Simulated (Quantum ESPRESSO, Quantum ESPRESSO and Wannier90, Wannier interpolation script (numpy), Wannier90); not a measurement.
## Berry curvature and Hall response of 2H CoCl2 monolayer

Aim: the intrinsic anomalous Hall and Nernst conductivities of 2H CoCl2 monolayer, and how far they are converged.

Program: Quantum ESPRESSO and Wannier90. Level of theory: PBE, plane waves, spinors with spin–orbit coupling; Wannier interpolation. Results are calculated unless marked as measured.

### 1. The structure

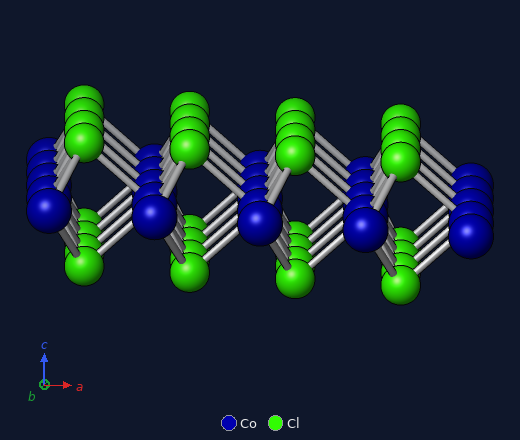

The starting structure, seen nearly edge on (cobalt blue, chlorine green). 4×4×1 cells are drawn. Bonds to atoms that aren't drawn are left out. Some periodic images of atoms are drawn too.

The cell holds 3 atoms: 1 Co and 2 Cl. Its edges and angles: a = 2.905 Å, b = 2.905 Å, c = 15.950 Å, α = 90.0°, β = 90.0°, γ = 120.0°. own sheet built from covalent radii, 13 A of vacuum; start for a relaxation. Vacuum lies along c.

 

### 2. Coarse relaxation

The built sheet is only a guess, so atoms and in-plane cell are relaxed first, cheaply: no spin–orbit coupling and a coarse mesh. The height of the cell is held.

Contents of relax.in:

```
&control
  calculation = 'vc-relax', prefix = 'w', outdir = './tmp', pseudo_dir = './pseudo', forc_conv_thr = 2e-03, etot_conv_thr = 1e-5, nstep = 45
/
&system
  ibrav = 0, nat = 3, ntyp = 2
  ecutwfc = 86
  occupations = 'smearing', smearing = 'fd', degauss = 0.003675
  nspin = 2
  starting_magnetization(1) = 0.265
/
&electrons
  conv_thr = 1e-09, mixing_beta = 0.4, electron_maxstep = 100
/
&ions
/
&cell
  cell_dofree = '2Dxy', press_conv_thr = 2.0
/
CELL_PARAMETERS angstrom
 2.9047200000 0.0000000000 0.0000000000
 -1.4523600000 2.5155610000 0.0000000000
 0.0000000000 0.0000000000 15.9500000000
ATOMIC_SPECIES
 Co 1.0 Co.upf
 Cl 1.0 Cl.upf
ATOMIC_POSITIONS crystal
 Co 0.0000000000 0.0000000000 0.5000000000
 Cl 0.3333333300 0.6666666700 0.5925710600
 Cl 0.3333333300 0.6666666700 0.4074289400
K_POINTS automatic
 6 6 1 0 0 0
```

Started as:

```bash
> OMP_NUM_THREADS=1 mpirun -n 4 pw.x -nk 4 -in relax.in > relax.out
```

The program printed:

```text
Program PWSCF v.7.5 starts
     [... lines left out ...]
     number of atoms/cell      =            3
     [... lines left out ...]
     number of electrons       =        31.00
     number of Kohn-Sham states=           20
     kinetic-energy cutoff     =      86.0000  Ry
     charge density cutoff     =     344.0000  Ry
     scf convergence threshold =      1.0E-09
     [... lines left out ...]
[...]
[... lines left out ...]
     total magnetization       =     3.00 Bohr mag/cell
     absolute magnetization    =     3.07 Bohr mag/cell
     convergence has been achieved in  16 iterations
     [... lines left out ...]
     Total force =     0.000253     Total SCF correction =     0.000001
     [... lines left out ...]
          total   stress  (Ry/bohr**3)                   (kbar)     P=       19.94
     [... lines left out ...]
   JOB DONE.
     [... lines left out ...]
[key lines of the parts left out:]
!    total energy              =    -371.74929337 Ry
the Fermi energy is    -0.4488 ev
```

Wall time 2.5 min (4 MPI ranks of Intel Xeon Platinum 8375C at 2.90GHz (Ice Lake), shared host).

Over 9 geometries the lattice constant goes from 2.905 to 3.189 Å and the thickness between the outer atoms from 2.95 to 3.09 Å; the total force ends at 0.0065 eV/Å.

### 3. Relaxation

A finer mesh and a tighter force limit finish the relaxation; a new start also renews the basis for the changed cell.

Contents of relax.in:

```
&control
  calculation = 'vc-relax', prefix = 'w', outdir = './tmp', pseudo_dir = './pseudo', forc_conv_thr = 4e-04, etot_conv_thr = 1e-5, nstep = 45
/
&system
  ibrav = 0, nat = 3, ntyp = 2
  ecutwfc = 86
  occupations = 'smearing', smearing = 'fd', degauss = 0.003675
  nspin = 2
  starting_magnetization(1) = 0.265
/
&electrons
  conv_thr = 1e-09, mixing_beta = 0.4, electron_maxstep = 100
/
&ions
/
&cell
  cell_dofree = '2Dxy', press_conv_thr = 0.5
/
CELL_PARAMETERS angstrom
 3.1892164585 0.0000000000 0.0000000000
 -1.5946082293 2.7619424712 0.0000000000
 0.0000000000 0.0000000000 15.9500000000
ATOMIC_SPECIES
 Co 1.0 Co.upf
 Cl 1.0 Cl.upf
ATOMIC_POSITIONS crystal
 Co -0.0000000000 0.0000000000 0.5000000000
 Cl 0.3333333333 0.6666666667 0.5968270036
 Cl 0.3333333333 0.6666666667 0.4031729964
K_POINTS automatic
 8 8 1 0 0 0
```

The program printed:

```text
     [... lines left out ...]
Program PWSCF v.7.5 starts
     [... lines left out ...]
     number of atoms/cell      =            3
     [... lines left out ...]
     number of electrons       =        31.00
     number of Kohn-Sham states=           20
     kinetic-energy cutoff     =      86.0000  Ry
     charge density cutoff     =     344.0000  Ry
     scf convergence threshold =      1.0E-09
[...]
smearing contrib. (-TS)   =      -0.00240010 Ry
     [... lines left out ...]
     total magnetization       =     3.00 Bohr mag/cell
     absolute magnetization    =     3.06 Bohr mag/cell
     convergence has been achieved in  15 iterations
     [... lines left out ...]
     Total force =     0.000040     Total SCF correction =     0.000002
     [... lines left out ...]
          total   stress  (Ry/bohr**3)                   (kbar)     P=        3.31
     [... lines left out ...]
[key lines of the parts left out:]
!    total energy              =    -371.76037105 Ry
the Fermi energy is    -0.9822 ev
```

The job ended after 3.2 min (4 MPI ranks).

Over 10 geometries the lattice constant goes from 3.189 to 3.327 Å and the thickness between the outer atoms from 3.09 to 3.01 Å; the total force ends at 0.001 eV/Å.

### 4. SCF on spinors

Anomalous and spin Hall currents need spin–orbit coupling here, so the states are spinors from the start. The run fixes the density and the energy scale for the windows of the Wannier step. With the coupling on, the direction of the moments lowers the symmetry and decides which components may be finite.

Starting order: parallel moments, majority spin along (0.00, 0.00, 1.00).

Contents of scf.in:

```
&control
  calculation = 'scf', prefix = 'w', outdir = './tmp', pseudo_dir = './pseudo'
/
&system
  ibrav = 0, nat = 3, ntyp = 2
  ecutwfc = 82
  occupations = 'smearing', smearing = 'fd', degauss = 0.003675
  nbnd = 39
  noncolin = .true., lspinorb = .true.
  starting_magnetization(1) = 0.265, angle1(1) = 0.0000, angle2(1) = 0.0000
/
&electrons
  conv_thr = 1e-09, mixing_beta = 0.4, mixing_mode = 'plain', electron_maxstep = 100
/
CELL_PARAMETERS angstrom
 3.32725418 0.00000000 0.00000000
 -1.66362709 2.88148664 0.00000000
 0.00000000 0.00000000 15.95000000
ATOMIC_SPECIES
 Co 1.0 Co.upf
 Cl 1.0 Cl.upf
ATOMIC_POSITIONS crystal
 Co 0.00000000 0.00000000 0.50000000
 Cl 0.33333333 0.66666667 0.59432399
 Cl 0.33333333 0.66666667 0.40567601
K_POINTS automatic
 7 7 1 0 0 0
```

Started as:

```bash
> OMP_NUM_THREADS=1 mpirun -n 4 pw.x -nk 4 -in scf.in > scf.out
```

The program printed:

```text
[banner, memory and clock lines left out]
Program PWSCF v.7.5 starts

          URL

     Fixed quantization axis for GGA:     0.000000    0.000000    1.000000
     Message from routine setup:
     using ibrav=0 with symmetry is DISCOURAGED, use correct ibrav instead

     bravais-lattice index     =            0
     lattice parameter (alat)  =       6.2876  a.u.
     unit-cell volume          =    1031.9529 (a.u.)^3
     number of atoms/cell      =            3
     number of atomic types    =            2
     number of electrons       =        31.00
     number of Kohn-Sham states=           39
     kinetic-energy cutoff     =      82.0000  Ry
     charge density cutoff     =     328.0000  Ry
     scf convergence threshold =      1.0E-09
     mixing beta               =       0.4000
     number of iterations used =            8  plain     mixing
     Exchange-correlation= PBE
                           (   1   4   3   4   0   0   0)
     Noncollinear calculation with spin-orbit

     celldm(1)=   6.287599  celldm(2)=   0.000000  celldm(3)=   0.000000
     celldm(4)=   0.000000  celldm(5)=   0.000000  celldm(6)=   0.000000

     crystal axes: (cart. coord. in units of alat)
               a(1) = (   1.000000   0.000000   0.000000 )
               a(2) = (  -0.500000   0.866025   0.000000 )
               a(3) = (   0.000000   0.000000   4.793743 )

     reciprocal axes: (cart. coord. in units 2 pi/alat)
               b(1) = (  1.000000  0.577350 -0.000000 )
               b(2) = (  0.000000  1.154701  0.000000 )
               b(3) = (  0.000000 -0.000000  0.208605 )

     PseudoPot. # 1 for Co read from file:
     ./pseudo/Co.upf
     Pseudo is Norm-conserving + core correction, Zval = 17.0

     PseudoPot. # 2 for Cl read from file:
     ./pseudo/Cl.upf
     Pseudo is Norm-conserving + core correction, Zval =  7.0

     atomic species   valence    mass     pseudopotential
     Co               17.00     1.00000     Co( 1.00)
     Cl                7.00     1.00000     Cl( 1.00)

     12 Sym. Ops. (no inversion) found

   Cartesian axes

     site n.     atom                  positions (alat units)
         1        Co     tau(   1) = (   0.0000000   0.0000000   2.3968713  )
         2        Cl     tau(   2) = (  -0.0000000   0.5773503   2.8490362  )
         3        Cl     tau(   3) = (  -0.0000000   0.5773503   1.9447064  )

     number of k points=    12  Fermi-Dirac smearing, width (Ry)=  0.0037
                       cart. coord. in units 2pi/alat
        k(    1) = (   0.0000000   0.0000000   0.0000000), wk =   0.0204082
        k(    2) = (   0.0000000   0.1649572   0.0000000), wk =   0.1224490
        k(    3) = (   0.0000000   0.3299144   0.0000000), wk =   0.1224490
        k(    4) = (   0.0000000   0.4948717   0.0000000), wk =   0.1224490
        k(    5) = (   0.1428571   0.2474358   0.0000000), wk =   0.0612245
        k(    6) = (   0.1428571   0.4123931   0.0000000), wk =   0.1224490
        k(    7) = (   0.1428571   0.5773503   0.0000000), wk =   0.0612245
        k(    8) = (   0.2857143   0.4948717   0.0000000), wk =   0.0612245
        k(    9) = (  -0.1428571   0.2474358   0.0000000), wk =   0.0612245
        k(   10) = (  -0.1428571   0.4123931   0.0000000), wk =   0.1224490
        k(   11) = (  -0.1428571   0.5773503   0.0000000), wk =   0.0612245
        k(   12) = (  -0.2857143   0.4948717   0.0000000), wk =   0.0612245

     Dense  grid:   103289 G-vectors     FFT dimensions: (  40,  40, 180)

     Generating pointlists ...
     new r_m :   0.3025 (alat units)  1.9020 (a.u.) for type    1
     new r_m :   0.3025 (alat units)  1.9020 (a.u.) for type    2

     Initial potential from superposition of free atoms

     starting charge      30.9997, renormalised to      31.0000

     negative rho (up, down):  1.597E-05 2.234E-02

     atom number    1 relative position :    0.0000   0.0000   2.3969
     charge :    15.193843  (integrated on a sphere of radius 0.303)
     magnetization :          0.000000    0.000000    3.975369
     magnetization/charge:    0.000000    0.000000    0.261643
     polar coord.: r, theta, phi [deg] :     3.975369    0.000000  360.000000

     atom number    2 relative position :   -0.0000   0.5774   2.8490
     charge :     5.245648  (integrated on a sphere of radius 0.303)
     magnetization :          0.000000    0.000000    0.040141
     magnetization/charge:    0.000000    0.000000    0.007652
     polar coord.: r, theta, phi [deg] :     0.040141    0.000000  360.000000

     atom number    3 relative position :   -0.0000   0.5774   1.9447
     charge :     5.245648  (integrated on a sphere of radius 0.303)
     magnetization :          0.000000    0.000000    0.040141
     magnetization/charge:    0.000000    0.000000    0.007652
     polar coord.: r, theta, phi [deg] :     0.040141    0.000000  360.000000

     Starting wfcs are   36 randomized atomic wfcs +    3 random wfcs

     per-process dynamical memory:   188.5 Mb

     Self-consistent Calculation

     iteration #  1     ecut=    82.00 Ry     beta= 0.40
     Davidson diagonalization with overlap
     ethr =  1.00E-02,  avg # of iterations =  6.2

     Threshold (ethr) on eigenvalues was too large:
[...]
magnetization/charge:    0.000000    0.000000    0.160197
     polar coord.: r, theta, phi [deg] :     2.435251    0.000000  360.000000

     atom number    2 relative position :   -0.0000   0.5774   2.8490
     charge :     5.338283  (integrated on a sphere of radius 0.303)
     magnetization :         -0.000000    0.000000    0.221099
     magnetization/charge:   -0.000000    0.000000    0.041418
     polar coord.: r, theta, phi [deg] :     0.221099    0.000000  360.000000

     atom number    3 relative position :   -0.0000   0.5774   1.9447
     charge :     5.338283  (integrated on a sphere of radius 0.303)
     magnetization :          0.000000   -0.000000    0.221099
     magnetization/charge:    0.000000   -0.000000    0.041418
     polar coord.: r, theta, phi [deg] :     0.221099    0.000000  360.000000

     End of self-consistent calculation

          k = 0.0000 0.0000 0.0000 ( 12897 PWs)   bands (ev):

   -97.6514 -95.1781 -61.8338 -61.3572 -60.3919 -58.7055 -58.1256 -57.7980
   -17.5648 -17.2945 -16.8265 -16.5376  -7.1662  -6.8969  -5.0384  -4.9856
    -4.9389  -4.8623  -4.1230  -3.9249  -3.9123  -3.8704  -3.3447  -3.2248
    -3.2025  -2.3291  -2.2295  -2.1526  -2.1525  -1.8635  -0.7173  -0.6493
    -0.4108  -0.3282   2.3862   2.6528   4.4107   4.4224   4.4894

          k = 0.0000 0.1650 0.0000 ( 12903 PWs)   bands (ev):

   -97.6513 -95.1780 -61.8347 -61.3571 -60.3929 -58.7064 -58.1254 -57.7992
   -17.4162 -17.1434 -16.7124 -16.4195  -6.9787  -6.7072  -5.4037  -5.1996
    -5.0372  -4.9293  -4.6283  -3.9997  -3.9720  -3.9009  -3.6650  -3.4940
    -3.4227  -2.7248  -2.4927  -2.3692  -2.2298  -1.9310  -0.8695  -0.7733
    -0.4245  -0.2131   3.0940   3.3871   4.7260   4.8187   4.8207

          k = 0.0000 0.3299 0.0000 ( 12916 PWs)   bands (ev):

   -97.6511 -95.1778 -61.8364 -61.3569 -60.3950 -58.7084 -58.1250 -57.8018
   -17.0525 -16.7731 -16.4366 -16.1328  -6.6031  -6.3388  -6.3060  -5.9096
    -5.8124  -5.3313  -5.0869  -4.7172  -4.3295  -3.9529  -3.9046  -3.7435
    -3.7085  -2.8455  -2.7509  -2.6617  -2.1603  -2.0667  -1.0384  -0.9407
    -0.2232   0.0344   3.8270   4.2723   4.9332   5.1241   5.7947

          k = 0.0000 0.4949 0.0000 ( 12936 PWs)   bands (ev):

   -97.6510 -95.1776 -61.8379 -61.3568 -60.3968 -58.7101 -58.1247 -57.8039
   -16.7230 -16.4365 -16.1915 -15.8769  -7.2741  -6.9799  -6.4392  -6.1690
    -5.9654  -5.7844  -5.5395  -4.6479  -4.4931  -4.1868  -3.9929  -3.6782
    -3.6533  -3.2324  -2.9727  -2.2736  -2.1342  -2.0699  -1.1406  -1.0247
     0.0693   0.1822   3.2383   3.6632   4.5401   4.9009   6.1555

          k = 0.1429 0.2474 0.0000 ( 12937 PWs)   bands (ev):

   -97.6512 -95.1779 -61.8359 -61.3570 -60.3946 -58.7080 -58.1252 -57.8011
   -17.1583 -16.8816 -16.5163 -16.2158  -6.6671  -6.3885  -6.0418  -5.5326
    -5.5124  -5.3771  -4.8503  -4.6774  -4.1204  -4.0546  -4.0009  -3.6939
    -3.6061  -2.8545  -2.8190  -2.6544  -2.2009  -2.0387  -1.0172  -0.8834
    -0.4181   0.0530   3.8442   4.2353   5.1317   5.2512   5.5053

          k = 0.1429 0.4124 0.0000 ( 12932 PWs)   bands (ev):

   -97.6510 -95.1777 -61.8374 -61.3569 -60.3965 -58.7099 -58.1248 -57.8032
   -16.8025 -16.5196 -16.2493 -15.9377  -6.8457  -6.5212  -6.2615  -6.2079
    -5.8823  -5.5841  -5.5370  -4.8882  -4.5371  -4.4553  -4.3839  -3.8220
    -3.6507  -3.1616  -2.8358  -2.5625  -2.1754  -2.0636  -1.2053  -0.8619
    -0.1771   0.2206   3.7279   4.1913   5.2120   5.5222   6.4454

          k = 0.1429 0.5774 0.0000 ( 12965 PWs)   bands (ev):

[...]
0.0286   0.2108   3.3147   3.7264   4.9184   5.3242   6.9134

          k = 0.2857 0.4949 0.0000 ( 12985 PWs)   bands (ev):

[...]
-0.0195   0.1953   3.7663   4.1616   4.6898   5.0997   7.6033

          k =-0.1429 0.2474 0.0000 ( 12937 PWs)   bands (ev):

   -97.6512 -95.1779 -61.8360 -61.3570 -60.3944 -58.7079 -58.1252 -57.8012
   -17.1590 -16.8809 -16.5163 -16.2158  -6.6648  -6.3891  -6.0410  -5.5744
    -5.5139  -5.3299  -4.8457  -4.6636  -4.1184  -4.0431  -4.0095  -3.7373
    -3.6176  -2.9032  -2.7673  -2.6726  -2.1726  -2.0140  -0.9889  -0.9385
    -0.3528   0.0002   3.8480   4.2333   5.1279   5.2534   5.5053

          k =-0.1429 0.4124 0.0000 ( 12932 PWs)   bands (ev):

   -97.6510 -95.1777 -61.8377 -61.3569 -60.3963 -58.7096 -58.1249 -57.8036
   -16.8042 -16.5178 -16.2495 -15.9376  -6.8398  -6.5281  -6.2536  -6.2232
    -5.8791  -5.5743  -5.5121  -4.8824  -4.5329  -4.4611  -4.4051  -3.9257
    -3.6446  -3.0939  -2.8181  -2.5925  -2.1587  -2.0185  -1.1317  -0.9830
    -0.1298   0.1866   3.7384   4.1823   5.2210   5.5182   6.4490

          k =-0.1429 0.5774 0.0000 ( 12965 PWs)   bands (ev):

   -97.6510 -95.1776 -61.8385 -61.3568 -60.3972 -58.7105 -58.1247 -57.8048
   -16.6312 -16.3401 -16.1211 -15.8032  -7.1954  -6.9227  -6.5430  -6.0953
    -5.9705  -5.6834  -5.5521  -4.9643  -4.7468  -4.6469  -4.5667  -3.9055
    -3.6448  -3.0935  -2.9546  -2.3797  -2.1759  -1.9363  -1.2671  -0.9234
     0.0637   0.1887   3.3277   3.7157   4.9321   5.3137   6.9172

          k =-0.2857 0.4949 0.0000 ( 12985 PWs)   bands (ev):

   -97.6510 -95.1776 -61.8388 -61.3568 -60.3974 -58.7107 -58.1247 -57.8052
   -16.5932 -16.3002 -16.0905 -15.7714  -6.7707  -6.5355  -6.5061  -6.0805
    -5.7337  -5.7067  -5.6542  -5.4911  -5.4612  -5.0418  -4.8647  -3.9643
    -3.6440  -3.1093  -2.8091  -2.6057  -2.1722  -1.7943  -1.4070  -0.7894
    -0.0227   0.2144   3.7839   4.1486   4.7175   5.0752   7.5858

     the Fermi energy is    -0.9864 ev

!    total energy              =    -371.71498752 Ry
     estimated scf accuracy    <          2.2E-10 Ry
     smearing contrib. (-TS)   =      -0.00230110 Ry
     internal energy E=F+TS    =    -371.71268642 Ry

     The total energy is F=E-TS. E is the sum of the following terms:
     one-electron contribution =   -1223.96972605 Ry
     hartree contribution      =     615.24139818 Ry
     xc contribution           =     -74.00952134 Ry
     ewald contribution        =     311.02516280 Ry

     total magnetization       =     0.00     0.00     3.00 Bohr mag/cell
     absolute magnetization    =     3.05 Bohr mag/cell

     convergence has been achieved in  12 iterations

     XML data file, charge density, pseudopotentials, collected wavefunctions

                                        0.00s GPU  (     180 calls)
```

The job ended after 78 s (4 MPI ranks; 5.2 min of CPU time).

Read from the output:

| Quantity | Value |
| --- | --- |
| Fermi energy | -0.9864 eV |
| magnetization | 0, 0, 3 μB |
| absolute magnetization | 3.05 μB |

Spin moment in the sphere by atom:

```tsv
atom	x (μB)	y (μB)	z (μB)	size
Co1	0.00	0.00	2.44	2.44
Cl2	0.00	0.00	0.22	0.22
Cl3	0.00	0.00	0.22	0.22
```

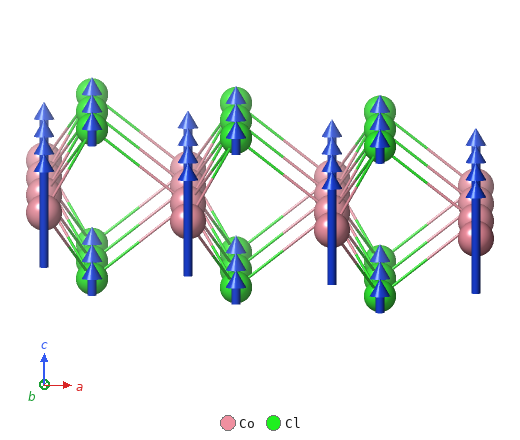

Spin moment in the sphere as arrows, the longest 2.44 μB. Each arrow also spans its atom, so small moments look longer than they are. Bonds to atoms that aren't drawn are left out. 3×3×1 cells are drawn. Some periodic images of atoms are drawn too.

The run ends ferromagnetic, in the typed pattern.

### 5. Reference path

A path that lies mostly off the mesh serves as the test of the interpolation.

Contents of bands.in:

```
&control
  calculation = 'bands', prefix = 'w', outdir = './tmp', pseudo_dir = './pseudo', verbosity = 'low'
/
&system
  ibrav = 0, nat = 3, ntyp = 2
  ecutwfc = 82
  occupations = 'smearing', smearing = 'fd', degauss = 0.003675
  nbnd = 39
  noncolin = .true., lspinorb = .true.
  starting_magnetization(1) = 0.265, angle1(1) = 0.0000, angle2(1) = 0.0000
/
&electrons
  conv_thr = 1e-09, mixing_beta = 0.4, mixing_mode = 'plain', electron_maxstep = 100, diago_full_acc = .true.
/
CELL_PARAMETERS angstrom
 3.32725418 0.00000000 0.00000000
 -1.66362709 2.88148664 0.00000000
 0.00000000 0.00000000 15.95000000
ATOMIC_SPECIES
 Co 1.0 Co.upf
 Cl 1.0 Cl.upf
ATOMIC_POSITIONS crystal
 Co 0.00000000 0.00000000 0.50000000
 Cl 0.33333333 0.66666667 0.59432399
 Cl 0.33333333 0.66666667 0.40567601
K_POINTS crystal_b
4
 0.00000000 0.00000000 0.00000000 10
 0.50000000 0.00000000 0.00000000 10
 0.33333333 0.33333333 0.00000000 10
 0.00000000 0.00000000 0.00000000 10
```

Started as:

```bash
> OMP_NUM_THREADS=1 mpirun -n 4 pw.x -nk 4 -in bands.in > bands.out
```

The program printed:

```text
     [... lines left out ...]
Program PWSCF v.7.5 starts
     [... lines left out ...]
     number of atoms/cell      =            3
     [... lines left out ...]
     number of electrons       =        31.00
     number of Kohn-Sham states=           39
     kinetic-energy cutoff     =      82.0000  Ry
     charge density cutoff     =     328.0000  Ry
     [... lines left out ...]
     Noncollinear calculation with spin-orbit
     [... lines left out ...]
     12 Sym. Ops. (no inversion) found
     [... lines left out ...]
     number of k points=    31  Fermi-Dirac smearing, width (Ry)=  0.0037
     [... lines left out ...]
```

Elapsed: 2.3 min, on 4 MPI ranks.

(Part 1 of 3 ends here.)

[Logs and program files are shortened in this print: banners, set-up blocks, solver, clock and traceback lines can be left out without a mark of their own.]

[Logs are printed without paths, hosts, clocks, repeated set-up lines and the standing remarks that a program may print on its own settings, such as how far it seeks lower states.]

[Hosts, paths, dates, database ids (printed as entryN), source tags and the programs' standing remarks are cut or masked in the printed files.]

[Where a cell is said to come from a database of computed structures, the database is the Materials Project.]

[Lattice constants of own cells that a recipe calls measured were typed without a cited source.]
